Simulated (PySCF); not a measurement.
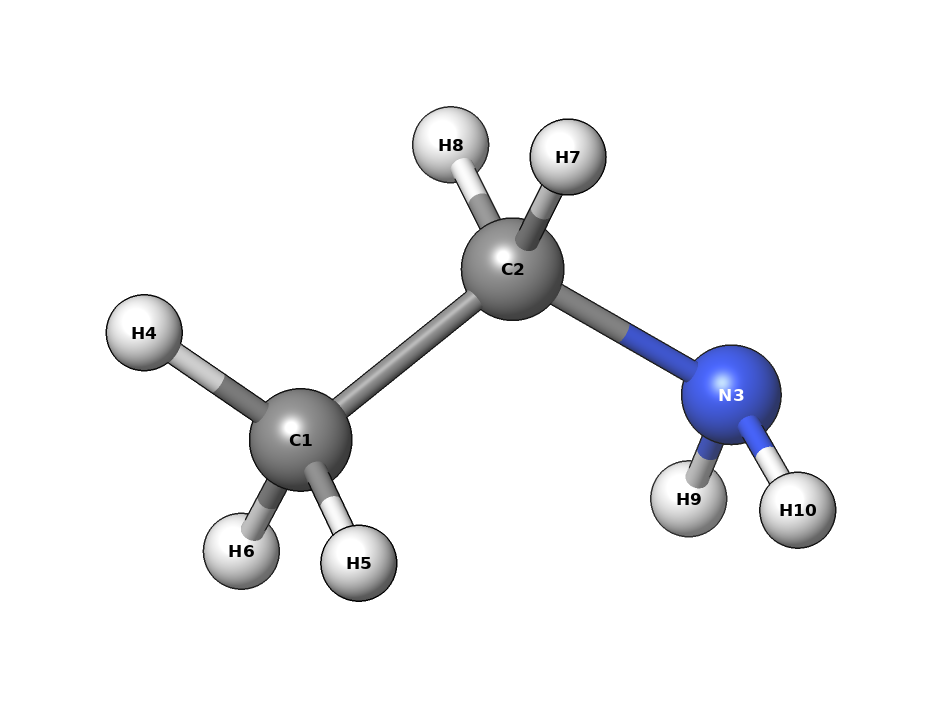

The computed structure is the end point of a GFN2-xTB optimisation. No frequency run is at hand to confirm it as a minimum. Level of theory: B3LYP/pcJ-1 indirect spin-spin coupling, non-relativistic, gas phase (PySCF 2.14.0). Isotopes: 13C, 1H, 15N.

Give the spin–spin coupling constants of these pairs, with the number of bonds between them: C2/N3, N3/H9, N3/H10, C1/N3, N3/H7, N3/H8, N3/H5, N3/H6, N3/H4.

| pair | bonds apart | J (Hz) |
| --- | --- | --- |
| C2, N3 | 1 | −3.8 |
| N3, H9 | 1 | −65.9 |
| N3, H10 | 1 | −65.9 |
| C1, N3 | 2 | 1.1 |
| N3, H7 | 2 | −2.9 |
| N3, H8 | 2 | −2.9 |
| N3, H5 | 3 | −0.6 |
| N3, H6 | 3 | −0.6 |
| N3, H4 | 3 | −1.8 |

Run time: the B3LYP/pcJ-1 indirect spin-spin coupling run behind this (10 atoms in its input) needed 7.8 s on one thread (processor not recorded).
